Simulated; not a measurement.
## Run report: SiC₃, Wannier-function calculation

The run: Wannier-function calculation of SiC₃ (P-4m2, 4 atoms in the cell). Method and program: DFT, PBE, plane waves, PAW, no spin polarisation.

The structure was built on a prototype by a generator. The geometry comes from this level: r2SCAN. Figures and captions count atoms from 1; the log counts them from 0 in places.

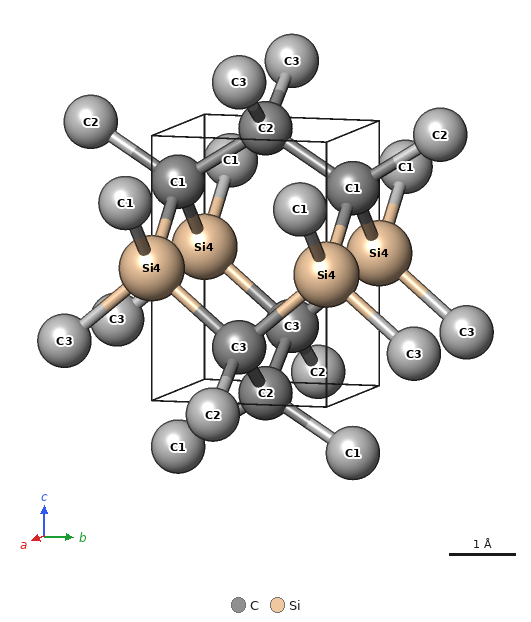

The structure as given in the input (ball-and-stick view of the cell of the calculation, seen slightly off an axis; neighbours outside the cell are drawn fainter; atoms are numbered from 1 in the order of the input).

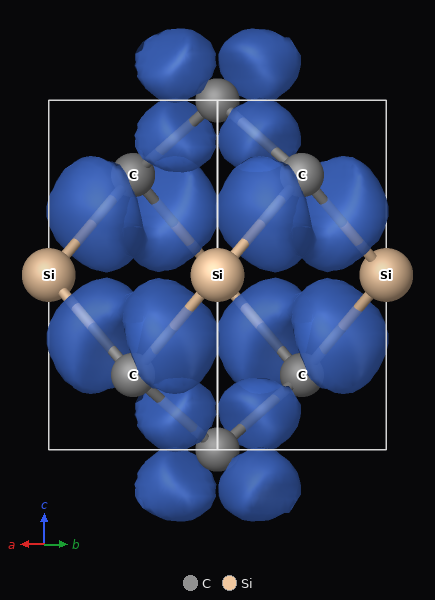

Isosurface of the ELF at 0.75 (blue), seen along [110]. Only the valence region is drawn (cores and ρ < 0.01 e/Å³ removed). Sticks mark near contacts. The outline is the cell set on symmetry axes. Along the contacts the grid gives the following. C–C (1.65 Å): the ELF peaks at about 0.95 between the atoms (localised, shared-pair bonding). Si–C (1.82 Å): the ELF peaks at about 0.95 between the atoms, as expected for localised, shared-pair bonding. Core electrons are frozen (PAW), so the fields are smoothed inside the atomic spheres.

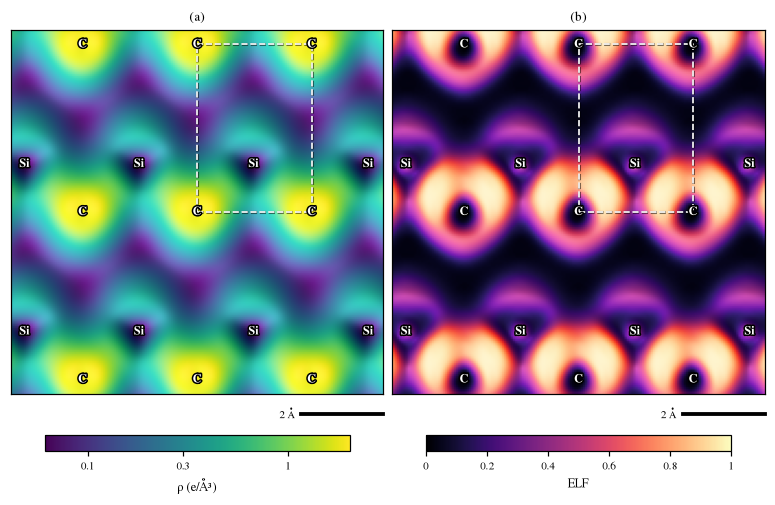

(a) valence electron density; (b) ELF on the (100) plane of the conventional cell. The plane passes through C and Si nuclei. Away from the nuclei the density in this plane falls to 0.07 e/Å³ at its lowest.

The input that produced these results follows, with the program's output.

**Input**
```yaml
crystal:
  lattice:
    - [2.7964006874, 0.0, 0.0]
    - [0.0, 2.7964006874, 0.0]
    - [0.0, 0.0, 4.0900436006]
  atoms:
    - { symbol: C, position: [0.5, 0.0, 0.7862689761] }
    - { symbol: C, position: [0.5, 0.5, 0.0] }
    - { symbol: C, position: [0.0, 0.5, 0.2137310239] }
    - { symbol: Si, position: [0.0, 0.0, 0.5] }
kpoints:
  mp_grid: { grid: [8, 8, 6] }
  band_path:
    path:
      - [[0.0, 0.0, 0.0], [-1.862318174218e-50, 0.5, -1.331820553895e-34], [0.5, 0.5, -5.373942445075e-20], [0.0, 0.0, 0.0], [-1.454478552317e-36, -4.24519223997e-51, 0.5], [4.612793895454e-37, 0.5, 0.5], [0.5, 0.5, 0.5], [-1.454478552317e-36, -4.24519223997e-51, 0.5]]
      - [[-1.862318174218e-50, 0.5, -1.331820553895e-34], [4.612793895454e-37, 0.5, 0.5]]
      - [[0.5, 0.5, -5.373942445075e-20], [0.5, 0.5, 0.5]]
    npoints: 10
hamiltonian:
  xc: pbe
scf:
  occupations: { method: fixed }
  n_extra_bands: 6
output:
  forces: false
  stress: false
  eigenvalues: true
  wannier:
    kmesh: [4, 4, 4]
    projections: [{ species: C, l: p, shell: 2 }]
    minimise: true
    write_hr: true
    conv_tol: 1.0e-08
    max_iter: 1000
  write_density: true
  write_potential: true
  elf: true
  volumetric_format: npy
```

**File wannier.win**
```
! dft wannier90 interface
! projections by site (counted from 0) and shell: 0 2P, 1 2P, 2 2P
! states of the run's bands (counted from 1): combinations of 1-17
! their least projectability: 0.5830
num_bands = 9
num_wann  = 9
num_iter  = 2000
conv_tol = 1e-8
conv_window = 5
guiding_centres = true
write_hr = true

begin unit_cell_cart
Ang
             2.7964006874                      0.0                      0.0
                      0.0             2.7964006874                      0.0
                      0.0                      0.0             4.0900436006
end unit_cell_cart

begin atoms_frac
C                        0.5                      0.0             0.7862689761
C                        0.5                      0.5                      0.0
C                        0.0                      0.5             0.2137310239
Si                       0.0                      0.0                      0.5
end atoms_frac

mp_grid = 4 4 4
```

Command:
```bash
dft run input.yaml --threads 4 --pin off --max-ram 3686MiB --backend cpu --events-out ev --progress --plain --runs-dir out
```

**Output**
```
scf.n_extra_bands = 6 over 8 filled bands (N_el = 16.0): the run solves 14 bands
Engine: dft, aarch64-unknown-linux-gnu
Pseudopotentials: kind: paw
Pseudopotential: C, paw, valence charge 4, recommended cutoff 420 eV (normal), C.paw
Pseudopotential: Si, paw, valence charge 4, recommended cutoff 420 eV (normal), Si.paw
Functional definition: PBE
  parameter kappa = 0.804
  parameter beta = 0.06672455060314922
  exchange = pbe_x(kappa = kappa, mu = beta*pi^2/3)
  correlation = pbe_c(beta = beta)
Crystal: 4 atoms, lattice volume = 31.984 Å³
Basis set: ecut = 420 eV, 649 PW (Γ)
Bands: 14, of which v1, the nominal top of the filled ones, is band 8 counted from 1 (7 counted from 0)
Symmetry: 8 space group operations
Space group: P-4m2 (ITA 115), of the structure as read, at distance tolerance 3.2e-5 Å
k-points: 60 of 384 (time reversal used)
Non-local potential: C, projectors of the file, l = 0: 2, l = 1: 2, l = 2: 1
Non-local potential: Si, projectors of the file, l = 0: 2, l = 1: 2, l = 2: 2
PAW form: soft (Blöchl's): semilocal exchange-correlation on the pseudo side does not see the compensation charge
PAW one-centre angular grid: C, 110 points (default); XC on 64 Gauss nodes
PAW one-centre angular grid: Si, 110 points (default); XC on 64 Gauss nodes
Initial density: superposition of atomic densities (neutral atoms: chi_scale 0, normalization atom), corrected by the library's trained network
Initial wavefunctions: pseudopotential atomic-orbital guess
Functional: x = pbe(κ = 0.804, μ = 0.2195149727645171), c = pbe(β = 0.06672455060314922)
SCF iter   1: F=—  HF=-1386.603581 eV  |F-HF|=—  |Δ(HF+E_count)|=         —  Δρ=4.74e-3  dr2=3.83e-3  ethr=1.77e-3  ⟨swp⟩=5.1  Hψ=4398  notcnv=0  defer=225
preconditioner: auto → none  [insulator: Δε(μ)=1.522 eV  Ē_g=14.524 eV  n_scr=6 (ndim 8)  ℏωp=26.3 eV  f_vac=0.000  ε∞_Penn≈4.3]
SCF iter   2: F=—  HF=-1386.603262 eV  |F-HF|=—  |Δ(HF+E_count)|=   3.20e-4  Δρ=2.09e-3  dr2=6.80e-4  ethr=2.40e-5  ⟨swp⟩=2.4  Hψ=1566  notcnv=0  defer=240
SCF iter   3: F=—  HF=-1386.603400 eV  |F-HF|=—  |Δ(HF+E_count)|=   1.38e-4  Δρ=7.69e-4  dr2=2.52e-4  ethr=4.25e-6  ⟨swp⟩=2.2  Hψ=1269  notcnv=0  defer=240
SCF iter   4: F=—  HF=-1386.603336 eV  |F-HF|=—  |Δ(HF+E_count)|=   6.41e-5  Δρ=1.76e-4  dr2=3.43e-6  ethr=1.57e-6  ⟨swp⟩=2.4  Hψ=1213  notcnv=0  defer=166
SCF iter   5: F=—  HF=-1386.603341 eV  |F-HF|=—  |Δ(HF+E_count)|=   5.33e-6  Δρ=4.29e-5  dr2=3.28e-7  ethr=2.14e-8  ⟨swp⟩=2.4  Hψ=1195  notcnv=0  defer=94
SCF iter   6: F=-1386.603341 eV  HF=-1386.603341 eV  |F-HF|=1.01e-9  |Δ(HF+E_count)|=   2.51e-7  Δρ=5.02e-6  dr2=9.17e-9  ethr=6.25e-10  ⟨swp⟩=6.6  Hψ=3549  notcnv=0
SCF 1 converged in 6 iterations: F = -1386.603341 eV  dr2 = 9.17e-9
  greatest PAW one-centre occupation: 0.653 electrons in one spin orbital (limit 2), on the Si atom at site 3 (counted from 0), in its partial waves of l = 0
NSCF: frozen V_eff on 93 k-points
NSCF: frozen V_eff on 21 k-points
the Wannier pass solved 21 of the 64 points of its mesh, and has the states at the others by symmetry: states obtained by the crystal's operations at points that were solved too leave a residual of 3.01e-13 eV (read by the count's bands and the next), within 8.33e-6 eV
NSCF: frozen V_eff on 21 k-points
the Wannier pass solved 21 of the 64 points of its mesh, and has the states at the others by symmetry: states obtained by the crystal's operations at points that were solved too leave a residual of 2.69e-13 eV (read by the count's bands and the next), within 8.33e-6 eV
SCF converged after 6 iterations
Free energy (F): -1386.603341 eV
Harris-Foulkes:  -1386.603341 eV  (|F-HF|=1.01e-9)
Internal energy: -1386.603341 eV  (E = F + TS)
E sigma→0 (E₀):  -1386.603341 eV
Fermi energy:    11.584177 eV
--- Per-component energies (eV) ---
  E_band       = 60.536614
  E_kinetic    = 315.432581
  E_local      = -248.680295  (includes V_loc(G=0)·N_el)
  E_nonlocal   = 105.832374
  E_hartree    = 69.301879
  E_xc         = -201.766389
  E_vxc        = -228.721258  (∫ρ·V_xc dr)
  E_paw        = -810.192286  (= ΣΔE_a)
  E_vpaw       = -21.929567  (= ΣTr[D̂ρ^β])
  E_aug_tail   = 0.000031  (compensation charges beyond the density's cutoff)
  E_ewald      = -616.531237
  E_smearing   = -0.000000  (= −TS)
  E_closure    = -0.000000  (closes the sum)
  Σ components = -1386.603341   (vs F -1386.603341, Δ=0.00e0)
--- Band table (eV; the first three rows and the last of 60) ---
  k-point 0: bands = ["-7.1136", "-0.4961", "0.7539", "6.1299", "6.1299", "10.9039", "11.5842", "11.5842", "13.4430", "14.4662", "16.6393", "17.1525", "17.1525", "19.6831"]
  k-point 1: bands = ["-6.9364", "-1.9177", "2.3954", "6.2272", "6.2272", "10.3366", "11.1839", "11.1839", "13.4637", "14.8460", "16.4390", "17.7269", "17.7269", "20.1290"]
  k-point 2: bands = ["-6.4535", "-3.4579", "4.5809", "6.4519", "6.4519", "8.9168", "10.4704", "10.4704", "13.7872", "15.0455", "16.6673", "18.8940", "18.8940", "20.6319"]
  k-point 59: bands = ["-0.7089", "0.0147", "0.0147", "4.1920", "4.4321", "4.8729", "4.8729", "5.2668", "17.0081", "17.0081", "17.6463", "20.3600", "21.1655", "21.1655"]
Wannier search: line search 1 of at most 1000: gauge-dependent spread (as the search counts it) 3.9349911 Å², largest recent change 7.0e-1 Å² and fall left 2.2e-2 Å² against conv_tol 1.0e-8 Å², 0 stops escaped
WARN: [file] a band of the set crosses the run's gap, since the projections lie in filled bands at some points and in empty ones at others. For the bands on one side, type output.wannier.disentanglement.window
WARN: [file] 64 periodic images of 64 elements of H(R) lie 4.88e-4 to 1.95e-3 Å beyond their element's nearest image, near the 9.77e-4 Å window within which an element is shared among its images; whether they share it moves the interpolated H(k) by 1.6e-3 eV (Frobenius norm, root mean square over the Brillouin zone); at the model's own mesh points H(k) does not change
```

**File rho_z.tsv**
```
# z_ang	rho[e/angstrom^3]
# format = dft-planar-average/11
# lattice	2.796400687	0.000000000	0.000000000
# lattice	0.000000000	2.796400687	0.000000000
# lattice	0.000000000	0.000000000	4.090043601
# sites	4
# site	6	1.398200344	0.000000000	3.215874394
# site	6	1.398200344	1.398200344	0.000000000
# site	6	0.000000000	1.398200344	0.874169207
# site	14	0.000000000	0.000000000	2.045021800
0.000000	5.668854e-1
0.136335	5.725026e-1
0.272670	5.844578e-1
0.409004	5.942514e-1
0.545339	5.977734e-1
0.681674	5.951427e-1
0.818009	5.882374e-1
0.954344	5.778396e-1
1.090678	5.601405e-1
1.227013	5.290158e-1
1.363348	4.825751e-1
1.499683	4.258634e-1
1.636017	3.682508e-1
1.772352	3.194793e-1
1.908687	2.870504e-1
2.045022	2.756665e-1
2.181357	2.870504e-1
2.317691	3.194793e-1
2.454026	3.682508e-1
2.590361	4.258634e-1
2.726696	4.825751e-1
2.863031	5.290158e-1
2.999365	5.601405e-1
3.135700	5.778396e-1
3.272035	5.882374e-1
3.408370	5.951427e-1
3.544704	5.977734e-1
3.681039	5.942514e-1
3.817374	5.844578e-1
3.953709	5.725026e-1
```

**File v_z.tsv**
```
# z_ang	v_es[eV]	v_tot[eV]
# format = dft-planar-average/11
# xc	pbe
# density_cutoff_ev	1680
# datasets	C=:simpson_from_first_knot:soft	Si=:simpson_from_first_knot:soft
# lattice	2.796400687	0.000000000	0.000000000
# lattice	0.000000000	2.796400687	0.000000000
# lattice	0.000000000	0.000000000	4.090043601
# sites	4
# site	6	1.398200344	0.000000000	3.215874394
# site	6	1.398200344	1.398200344	0.000000000
# site	6	0.000000000	1.398200344	0.874169207
# site	14	0.000000000	0.000000000	2.045021800
0.000000	1.733832e0	-1.060141e1
0.136335	2.164135e0	-1.018514e1
0.272670	2.979726e0	-9.415455e0
0.409004	3.423093e0	-9.018415e0
0.545339	3.314467e0	-9.157249e0
0.681674	2.669119e0	-9.801108e0
0.818009	1.998236e0	-1.042789e1
0.954344	2.031673e0	-1.030767e1
1.090678	2.787911e0	-9.407312e0
1.227013	3.695362e0	-8.313824e0
1.363348	3.900067e0	-7.866013e0
1.499683	2.964280e0	-8.624873e0
1.636017	1.149952e0	-1.045438e1
1.772352	-7.442434e-1	-1.243637e1
1.908687	-2.098508e0	-1.385424e1
2.045022	-2.589768e0	-1.437218e1
2.181357	-2.098508e0	-1.385424e1
2.317691	-7.442434e-1	-1.243637e1
2.454026	1.149952e0	-1.045438e1
2.590361	2.964280e0	-8.624873e0
2.726696	3.900067e0	-7.866013e0
2.863031	3.695362e0	-8.313824e0
2.999365	2.787911e0	-9.407312e0
3.135700	2.031673e0	-1.030767e1
3.272035	1.998236e0	-1.042789e1
3.408370	2.669119e0	-9.801108e0
3.544704	3.314467e0	-9.157249e0
3.681039	3.423093e0	-9.018415e0
3.817374	2.979726e0	-9.415455e0
3.953709	2.164135e0	-1.018514e1
```

**File wannier.spreads.toml**
```
omega_i_ang2 = 11.329296330354737
omega_d_ang2 = 0.12594063121621937
omega_od_ang2 = 3.4668988395781475
omega_total_ang2 = 14.922135801149103
least_projectability = 0.5829604419614673
b_vectors_match_mmn = true
n_iter = 68
converged = true
rejected_fitted_steps = 0

[[wannier]]
r = [0.000019222303212549053, 1.7419447404406396, 1.217127198165127]
spread = 1.2989863795817138

[[wannier]]
r = [0.000019510719230149546, 1.054459682792611, 1.2171356816846877]
spread = 1.2989900396386425

[[wannier]]
r = [1.0438128674504779, -0.0000004524615913566634, 2.8724819632435867]
spread = 1.299080092882761

[[wannier]]
r = [1.7526367293001712, 0.000000858476150165832, 2.872431386594357]
spread = 1.2992852817903469

[[wannier]]
r = [1.394986670933086, 1.3982041508985499, 0.10799647148683833]
spread = 1.6468858160101574

[[wannier]]
r = [1.3988342312437405, 1.155251020146358, -0.08449372710793397]
spread = 1.8464132941962217

[[wannier]]
r = [1.3988446276479127, 1.6410626933802517, -0.08438127205265852]
spread = 1.8467918690330176

[[wannier]]
r = [-0.0008280719576402847, 1.3982379355599592, 0.8006575582004237]
spread = 2.0407447799791885

[[wannier]]
r = [1.3990547359608845, -0.00005853131940458175, 3.342685350699279]
spread = 2.3449582480370754

[[curvature_check]]
after_line_search = 12
omega_tilde_before_ang2 = 3.8768536141138106
krylov_steps = 68
lowest_ritz_value_ang2 = -0.5268768851632203
residual_ang2 = 2.3705819082684924e-18
settled = true
first_negative_step = 4
curvature_along_ang2 = -0.2939377605297522
angle_rad = 0.7817687293982103
omega_tilde_after_ang2 = 3.734457111768843
outcome = "escaped"

[[curvature_check]]
after_line_search = 68
omega_tilde_before_ang2 = 3.5928394707943667
krylov_steps = 41
lowest_ritz_value_ang2 = 0.0023599422066565017
residual_ang2 = 1.3733512551788906e-11
settled = true
outcome = "no-negative-curvature"
```

**Results in brief**

| quantity | value |
| --- | --- |
| outcome | converged |
| space group (tolerance 0.01 Å) | P-4m2 (115) |
| electrons treated | 16 |
| free energy | −1386.6033 eV |
| total spread of the Wannier functions | 14.922 Å² |
| Fermi energy | 11.584 eV |
| gap on the k-point mesh | 1.51 eV |
| hardware | 4 threads of Arm Neoverse V2, 24 GiB of memory available, shared host |
| wall time | 1.8 s (CPU time 6.1 s) |
| peak memory | 0.3 GiB |

**Remarks**

Settings chosen away from the usual ones: mesh.
